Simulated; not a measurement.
# Geometry relaxation of Zn2H2O (charge +1)

Zn2H2O, charge +1, multiplicity 2, computed with UKS PBE0-D4/def2-TZVPP.

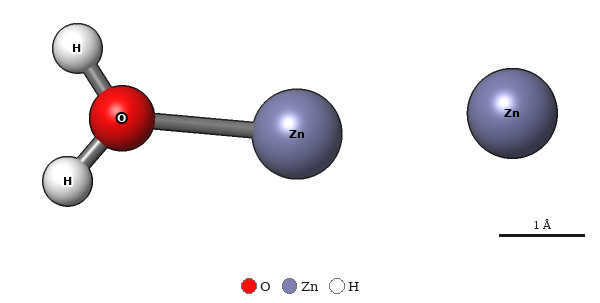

**Figure 1.** The structure as given in the input (ball-and-stick view, seen on its broad side). Sticks mark near contacts.

### The input
```yaml
crystal:
  periodic: [false, false, false]
  atoms:
    - { symbol: O, position_ang: [-0.14663903, 0.73217101, -2.53118647] }
    - { symbol: Zn, position_ang: [-0.08359952, 0.12163987, -0.53455861] }
    - { symbol: Zn, position_ang: [0.49899909, -0.11270512, 1.93869375] }
    - { symbol: H, position_ang: [0.5919526, 0.68108374, -3.17396326] }
    - { symbol: H, position_ang: [-0.96252314, 0.8825105, -3.05450541] }
magnetization:
  spin_polarized: true
  initial_magnetization: 1
total_charge: 1
basis:
  gaussian: { orbitals: def2-TZVPP }
hamiltonian:
  xc: pbe0
  dispersion: d4
relax:
  f_tol: 0.002
  max_steps: 150
```

Run on 4 threads of Intel Xeon @ 2.50GHz (Skylake/Cascade Lake), 189 GiB of memory available, shared host.

Launched with:
```bash
dft run input.yaml --threads 4 --pin off --max-ram 10240MiB --backend cpu --events-out ev --progress --plain --runs-dir out
```

### What the program printed
```
The last accepted step is kept in [file] (removed where the run ends without a failure and the disk answers)
Engine: dft, x86_64-unknown-linux-gnu
Functional definition: PBE0
  parameter a = 0.25
  parameter kappa = 0.804
  parameter beta = 0.06672455060314922
  exchange = (1 - a)*pbe_x(kappa = kappa, mu = beta*pi^2/3) + a*exact_x
  correlation = pbe_c(beta = beta)
1437 factors; their error is unknown
mean field evaluation 1: about -98875.6291 eV, gradient 7.6e1 eV
mean field evaluation 2: about -98583.2389 eV, gradient 1.6e2 eV
mean field evaluation 4: about -98895.1012 eV, gradient 3.7e1 eV
mean field evaluation 8: about -98897.8556 eV, gradient 1.1e0 eV
mean field evaluation 16: about -98898.0280 eV, gradient 2.5e-3 eV
mean field -98898.02800191 eV, -3634.4354935792 hartree, gradient 4.8e-5 eV, S^2 0.758544; 0 other end points of the search recorded, 0 dependent functions left out
the calculation of the forces begins
reference -98898.02803493 eV, -3634.4354947925 hartree; 35, 34 occupied and 152, 153 virtual orbitals, 1437 factors
relax step   1: F+E_penalty+E_count = -98898.07878750 eV  Δ(F+E_penalty+E_count) = +0.000e0 eV  max|allowed force component| = 1.069e0 eV/Å  Δτ_max = 0.0000 Å  (34 SCF iters, accepted)
these checks for a lower state are left out or cut short: starts, cluster_reference, orbital_swaps, neighbouring_geometries, increment
1437 factors; their error is unknown
mean field -98898.04339546 eV, -3634.4360592816 hartree, gradient 1.4e-5 eV, S^2 0.758673; 0 other end points of the search recorded, 0 dependent functions left out
the calculation of the forces begins
reference -98898.04342841 eV, -3634.4360604926 hartree; 35, 34 occupied and 152, 153 virtual orbitals, 1437 factors
relax step   2: F+E_penalty+E_count = -98898.09510175 eV  Δ(F+E_penalty+E_count) = -1.631e-2 eV  max|allowed force component| = 4.220e-1 eV/Å  Δτ_max = 0.0227 Å  (35 SCF iters, accepted)
these checks for a lower state are left out or cut short: starts, cluster_reference, orbital_swaps, neighbouring_geometries, increment
1437 factors; their error is unknown
mean field evaluation 32: about -98898.0457 eV, gradient 2.0e-3 eV
mean field -98898.04569536 eV, -3634.4361438014 hartree, gradient 1.2e-5 eV, S^2 0.758787; 0 other end points of the search recorded, 0 dependent functions left out
the calculation of the forces begins
reference -98898.04572827 eV, -3634.4361450107 hartree; 35, 34 occupied and 152, 153 virtual orbitals, 1437 factors
relax step   3: F+E_penalty+E_count = -98898.09833987 eV  Δ(F+E_penalty+E_count) = -3.238e-3 eV  max|allowed force component| = 5.921e-2 eV/Å  Δτ_max = 0.0244 Å  (37 SCF iters, accepted)
these checks for a lower state are left out or cut short: starts, cluster_reference, orbital_swaps, neighbouring_geometries, increment
1437 factors; their error is unknown
mean field -98898.04621605 eV, -3634.4361629364 hartree, gradient 1.2e-5 eV, S^2 0.758781; 0 other end points of the search recorded, 0 dependent functions left out
the calculation of the forces begins
reference -98898.04624896 eV, -3634.4361641457 hartree; 35, 34 occupied and 152, 153 virtual orbitals, 1437 factors
relax step   4: F+E_penalty+E_count = -98898.09902882 eV  Δ(F+E_penalty+E_count) = -6.890e-4 eV  max|allowed force component| = 2.630e-2 eV/Å  Δτ_max = 0.0191 Å  (36 SCF iters, accepted)
these checks for a lower state are left out or cut short: starts, cluster_reference, orbital_swaps, neighbouring_geometries, increment
1437 factors; their error is unknown
mean field -98898.04800935 eV, -3634.4362288388 hartree, gradient 1.2e-5 eV, S^2 0.758321; 0 other end points of the search recorded, 0 dependent functions left out
the calculation of the forces begins
reference -98898.04804221 eV, -3634.4362300467 hartree; 35, 34 occupied and 152, 153 virtual orbitals, 1437 factors
relax step   5: F+E_penalty+E_count = -98898.10053907 eV  Δ(F+E_penalty+E_count) = -1.510e-3 eV  max|allowed force component| = 5.943e-2 eV/Å  Δτ_max = 0.0906 Å  (37 SCF iters, accepted)
these checks for a lower state are left out or cut short: starts, cluster_reference, orbital_swaps, neighbouring_geometries, increment
1437 factors; their error is unknown
mean field -98898.04742815 eV, -3634.4362074804 hartree, gradient 1.6e-5 eV, S^2 0.758185; 0 other end points of the search recorded, 0 dependent functions left out
the calculation of the forces begins
reference -98898.04746088 eV, -3634.4362086831 hartree; 35, 34 occupied and 152, 153 virtual orbitals, 1437 factors
relax step   6: F+E_penalty+E_count = -98898.10021422 eV  Δ(F+E_penalty+E_count) = +3.248e-4 eV  max|allowed force component| = 2.333e-1 eV/Å  Δτ_max = 0.1394 Å  (35 SCF iters, rejected (line search))
these checks for a lower state are left out or cut short: starts, cluster_reference, orbital_swaps, neighbouring_geometries, increment
1437 factors; their error is unknown
mean field -98898.04852524 eV, -3634.4362477977 hartree, gradient 1.5e-5 eV, S^2 0.758205; 0 other end points of the search recorded, 0 dependent functions left out
the calculation of the forces begins
reference -98898.04855806 eV, -3634.4362490037 hartree; 35, 34 occupied and 152, 153 virtual orbitals, 1437 factors
relax step   7: F+E_penalty+E_count = -98898.10113485 eV  Δ(F+E_penalty+E_count) = -5.958e-4 eV  max|allowed force component| = 2.179e-2 eV/Å  Δτ_max = 0.0514 Å  (37 SCF iters, accepted)
these checks for a lower state are left out or cut short: starts, cluster_reference, orbital_swaps, neighbouring_geometries, increment
1437 factors; their error is unknown
mean field evaluation 64: about -98897.8772 eV, gradient 2.3e-2 eV
mean field -98898.04877092 eV, -3634.4362568261 hartree, gradient 2.3e-5 eV, S^2 0.758149; 0 other end points of the search recorded, 0 dependent functions left out
the calculation of the forces begins
reference -98898.04880363 eV, -3634.4362580283 hartree; 35, 34 occupied and 152, 153 virtual orbitals, 1437 factors
relax step   8: F+E_penalty+E_count = -98898.10142552 eV  Δ(F+E_penalty+E_count) = -2.907e-4 eV  max|allowed force component| = 1.072e-2 eV/Å  Δτ_max = 0.0781 Å  (37 SCF iters, accepted)
these checks for a lower state are left out or cut short: starts, cluster_reference, orbital_swaps, neighbouring_geometries, increment
1437 factors; their error is unknown
mean field -98898.04884685 eV, -3634.4362596165 hartree, gradient 1.2e-5 eV, S^2 0.758129; 0 other end points of the search recorded, 0 dependent functions left out
the calculation of the forces begins
reference -98898.04887956 eV, -3634.4362608185 hartree; 35, 34 occupied and 152, 153 virtual orbitals, 1437 factors
relax step   9: F+E_penalty+E_count = -98898.10145078 eV  Δ(F+E_penalty+E_count) = -2.526e-5 eV  max|allowed force component| = 5.025e-3 eV/Å  Δτ_max = 0.0037 Å  (36 SCF iters, accepted)
these checks for a lower state are left out or cut short: starts, cluster_reference, orbital_swaps, neighbouring_geometries, increment
1437 factors; their error is unknown
mean field -98898.04890538 eV, -3634.4362617675 hartree, gradient 1.5e-5 eV, S^2 0.758116; 0 other end points of the search recorded, 0 dependent functions left out
the calculation of the forces begins
reference -98898.04893809 eV, -3634.4362629694 hartree; 35, 34 occupied and 152, 153 virtual orbitals, 1437 factors
relax step  10: F+E_penalty+E_count = -98898.10145880 eV  Δ(F+E_penalty+E_count) = -8.018e-6 eV  max|allowed force component| = 3.289e-4 eV/Å  Δτ_max = 0.0040 Å  (30 SCF iters, accepted)
these checks for a lower state are left out or cut short: starts, cluster_reference, orbital_swaps, neighbouring_geometries, increment
1437 factors; their error is unknown
mean field -98898.04892096 eV, -3634.4362623402 hartree, gradient 1.2e-5 eV, S^2 0.758112; 0 other end points of the search recorded, 0 dependent functions left out
the calculation of the forces begins
reference -98898.04895366 eV, -3634.4362635419 hartree; 35, 34 occupied and 152, 153 virtual orbitals, 1437 factors
relax step  11: F+E_penalty+E_count = -98898.10146023 eV  Δ(F+E_penalty+E_count) = -1.430e-6 eV  max|allowed force component| = 8.574e-4 eV/Å  Δτ_max = 0.0044 Å  (30 SCF iters, accepted)
these checks for a lower state are left out or cut short: starts, cluster_reference, orbital_swaps, neighbouring_geometries, increment
1437 factors; their error is unknown
mean field -98898.04891624 eV, -3634.4362621665 hartree, gradient 2.0e-5 eV, S^2 0.758113; 0 other end points of the search recorded, 0 dependent functions left out
the calculation of the forces begins
reference -98898.04894893 eV, -3634.4362633680 hartree; 35, 34 occupied and 152, 153 virtual orbitals, 1437 factors
relax step  12: F+E_penalty+E_count = -98898.10146079 eV  Δ(F+E_penalty+E_count) = -5.577e-7 eV  max|allowed force component| = 8.510e-4 eV/Å  Δτ_max = 0.0023 Å  (29 SCF iters, accepted)
1437 factors; their error is unknown
mean field evaluation 96: about -98898.0489 eV, gradient 2.1e-5 eV
```

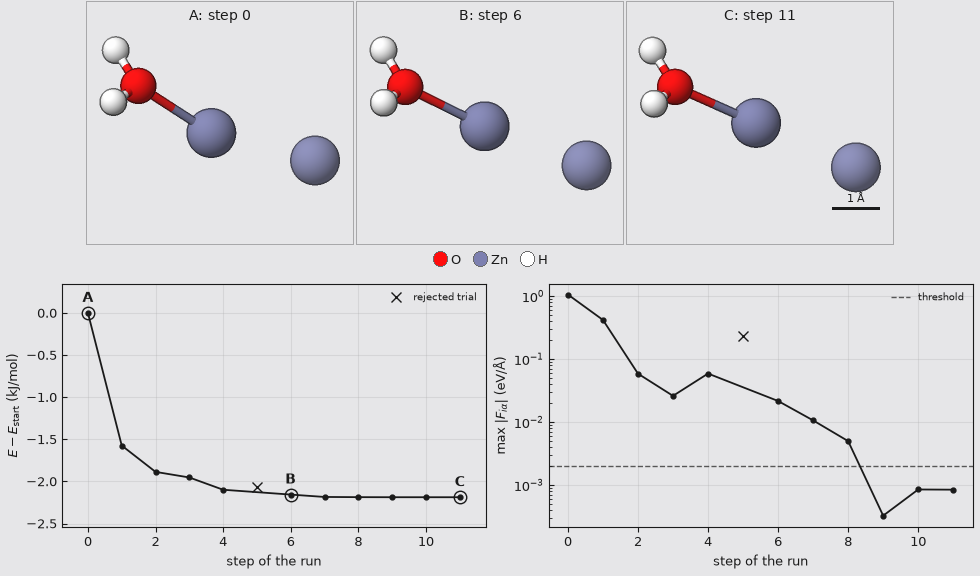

**Figure 2.** Frames of the relaxation (ball-and-stick view, seen at a tilt) above the curves, on which the letters mark them (the first geometry is step 0 here and step 1 in the log).

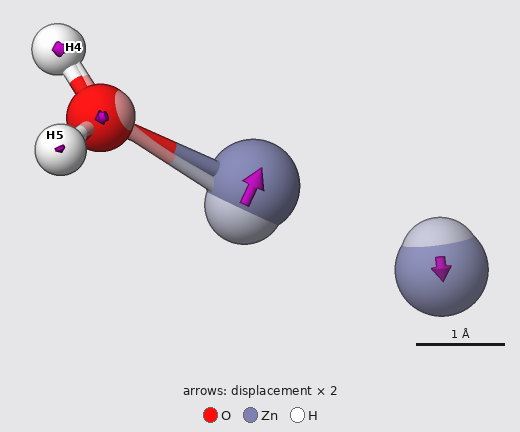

**Figure 3.** Start (faint) and end (solid) with the displacements as pink arrows, magnified 2 times (ball-and-stick view, seen at a tilt). The two geometries are laid on each other by the best rigid fit. The atom that moves furthest after the best rigid fit is Zn2 (0.24 Å). Largest moves by element: Zn 0.24 Å, H 0.09 Å, O 0.08 Å. Among the contacts that change: O1–Zn2 2.089 → 2.108 Å, O1–H4 0.980 → 0.963 Å. Over 11 geometry steps the energy falls by 2.19 kJ/mol. The largest force component goes from 1.1 to 0.00085 eV/Å. The line search rejected the trial step at point 5 (counted from 0) and went back. (Atoms are counted from 1 in the order of the input.)

```
mean field -98898.04891624 eV, -3634.4362621665 hartree, gradient 2.1e-5 eV, S^2 0.758113; 1 other end points of the search recorded, 0 dependent functions left out
the calculation of the forces begins
reference -98898.04894893 eV, -3634.4362633680 hartree; 35, 34 occupied and 152, 153 virtual orbitals, 1437 factors
Total energy: -98898.10149349 eV, -3634.4381943447 hartree
Atom 0 at    -0.155279     0.671239    -2.579101 Å, force     0.000254    -0.000405     0.000851 eV/Å
Atom 1 at     0.095132     0.282187    -0.522693 Å, force    -0.000034    -0.000025     0.000005 eV/Å
Atom 2 at     0.404227    -0.199654     2.014818 Å, force     0.000059    -0.000050     0.000467 eV/Å
Atom 3 at     0.541471     0.685371    -3.244358 Å, force     0.000173     0.000203    -0.000705 eV/Å
Atom 4 at    -0.987361     0.865557    -3.024187 Å, force    -0.000452     0.000277    -0.000618 eV/Å
Dipole moment:    -0.110903     0.171835    -0.910254 e Å
```

### Trajectory as extended XYZ (Å, eV, eV/Å), 12 frames, from step=1 to step=12
```
5
Properties=species:S:1:pos:R:3:forces:R:3 step=1 energy=-98898.07879
O    -0.1466    0.7322   -2.5312   -0.0986   0.0832  -1.0686
Zn   -0.0836    0.1216   -0.5346   -0.0174   0.0078  -0.0762
Zn    0.4990   -0.1127    1.9387    0.0299  -0.0201   0.1537
H     0.5920    0.6811   -3.1740   -0.5684   0.0434   0.5378
H    -0.9625    0.8825   -3.0545    0.6545  -0.1142   0.4532
5
Properties=species:S:1:pos:R:3:forces:R:3 step=2 energy=-98898.09510
O    -0.1507    0.7145   -2.5448   -0.0429   0.0497  -0.4220
Zn   -0.0798    0.1204   -0.5378   -0.0013   0.0039  -0.0154
Zn    0.4998   -0.1133    1.9599    0.0125  -0.0133   0.0794
H     0.5830    0.6908   -3.1768   -0.1471   0.0010   0.1901
H    -0.9542    0.8924   -3.0560    0.1788  -0.0415   0.1679
5
Properties=species:S:1:pos:R:3:forces:R:3 step=3 energy=-98898.09834
O    -0.1528    0.7113   -2.5569   -0.0102  -0.0074  -0.0320
Zn   -0.0722    0.1283   -0.5383    0.0124   0.0052   0.0249
Zn    0.4987   -0.1208    1.9832   -0.0032  -0.0064   0.0104
H     0.5778    0.6928   -3.1836    0.0592  -0.0036  -0.0059
H    -0.9534    0.8931   -3.0599   -0.0581   0.0122   0.0026
5
Properties=species:S:1:pos:R:3:forces:R:3 step=4 energy=-98898.09903
O    -0.1557    0.6944   -2.5652   -0.0109  -0.0019  -0.0263
Zn   -0.0641    0.1294   -0.5351    0.0134   0.0107   0.0101
Zn    0.4957   -0.1218    1.9944   -0.0065  -0.0050  -0.0056
H     0.5782    0.7002   -3.1894    0.0136  -0.0033   0.0091
H    -0.9558    0.9025   -3.0602   -0.0096  -0.0006   0.0126
5
Properties=species:S:1:pos:R:3:forces:R:3 step=5 energy=-98898.10054
O    -0.1616    0.6667   -2.5778    0.0258  -0.0137   0.0594
Zn   -0.0026    0.1954   -0.5272    0.0011   0.0084  -0.0100
Zn    0.4630   -0.1546    2.0066   -0.0024  -0.0041   0.0047
H     0.5670    0.7004   -3.2063    0.0121   0.0014  -0.0285
H    -0.9677    0.8968   -3.0508   -0.0367   0.0080  -0.0257
5
Properties=species:S:1:pos:R:3:forces:R:3 step=6 energy=-98898.10021 accepted=F
O    -0.1561    0.6965   -2.5760   -0.0285   0.0144  -0.2333
Zn    0.0850    0.3032   -0.5153   -0.0048  -0.0001   0.0019
Zn    0.4136   -0.2151    2.0189   -0.0027   0.0050  -0.0178
H     0.5458    0.6690   -3.2411   -0.1411   0.0109   0.1346
H    -0.9900    0.8511   -3.0420    0.1771  -0.0301   0.1147
5
Properties=species:S:1:pos:R:3:forces:R:3 step=7 energy=-98898.10114
O    -0.1554    0.6717   -2.5775   -0.0147   0.0068  -0.0218
Zn    0.0320    0.2334   -0.5247    0.0080   0.0021   0.0050
Zn    0.4407   -0.1750    2.0125   -0.0024  -0.0014  -0.0025
H     0.5559    0.6929   -3.2272    0.0061  -0.0041   0.0106
H    -0.9750    0.8818   -3.0387    0.0030  -0.0033   0.0086
5
Properties=species:S:1:pos:R:3:forces:R:3 step=8 energy=-98898.10143
O    -0.1552    0.6712   -2.5803   -0.0042   0.0020  -0.0096
Zn    0.0855    0.2900   -0.5190    0.0018  -0.0007  -0.0007
Zn    0.4103   -0.2045    2.0170   -0.0013   0.0019  -0.0079
H     0.5432    0.6833   -3.2442   -0.0025  -0.0012   0.0107
H    -0.9857    0.8647   -3.0291    0.0061  -0.0019   0.0075
5
Properties=species:S:1:pos:R:3:forces:R:3 step=9 energy=-98898.10145
O    -0.1560    0.6689   -2.5799   -0.0013   0.0019  -0.0050
Zn    0.0857    0.2865   -0.5205    0.0010  -0.0008   0.0014
Zn    0.4102   -0.2020    2.0153   -0.0008   0.0009  -0.0038
H     0.5438    0.6849   -3.2421   -0.0021  -0.0007   0.0041
H    -0.9856    0.8664   -3.0283    0.0033  -0.0013   0.0033
5
Properties=species:S:1:pos:R:3:forces:R:3 step=10 energy=-98898.10146
O    -0.1557    0.6704   -2.5793    0.0001   0.0001   0.0002
Zn    0.0890    0.2844   -0.5215    0.0003  -0.0003   0.0001
Zn    0.4081   -0.2008    2.0144   -0.0002   0.0001  -0.0001
H     0.5431    0.6848   -3.2424   -0.0001   0.0000  -0.0002
H    -0.9863    0.8659   -3.0267    0.0000   0.0000   0.0000
5
Properties=species:S:1:pos:R:3:forces:R:3 step=11 energy=-98898.10146
O    -0.1556    0.6698   -2.5793    0.0000   0.0004   0.0002
Zn    0.0932    0.2833   -0.5222    0.0001  -0.0001  -0.0002
Zn    0.4055   -0.2001    2.0145    0.0000  -0.0001   0.0009
H     0.5421    0.6856   -3.2436   -0.0004   0.0000  -0.0004
H    -0.9870    0.8660   -3.0249    0.0003  -0.0001  -0.0003
5
Properties=species:S:1:pos:R:3:forces:R:3 step=12 energy=-98898.10146
O    -0.1553    0.6712   -2.5791    0.0003  -0.0004   0.0009
Zn    0.0951    0.2822   -0.5227    0.0000   0.0000   0.0000
Zn    0.4042   -0.1997    2.0148    0.0001  -0.0001   0.0005
H     0.5415    0.6854   -3.2444    0.0002   0.0002  -0.0007
H    -0.9874    0.8656   -3.0242   -0.0005   0.0003  -0.0006
```

### Key numbers

- outcome: converged
- total energy: −98898.1015 eV
- mean-field energy: −98898.0489 eV
- ⟨S²⟩: 0.758
- SCF solution under orbital rotations: stable
- largest force (length of the vector) at the end: 0.001 eV/Å
- wall time: 99 s (CPU time 5.9 min)
- peak memory: 0.69 GiB
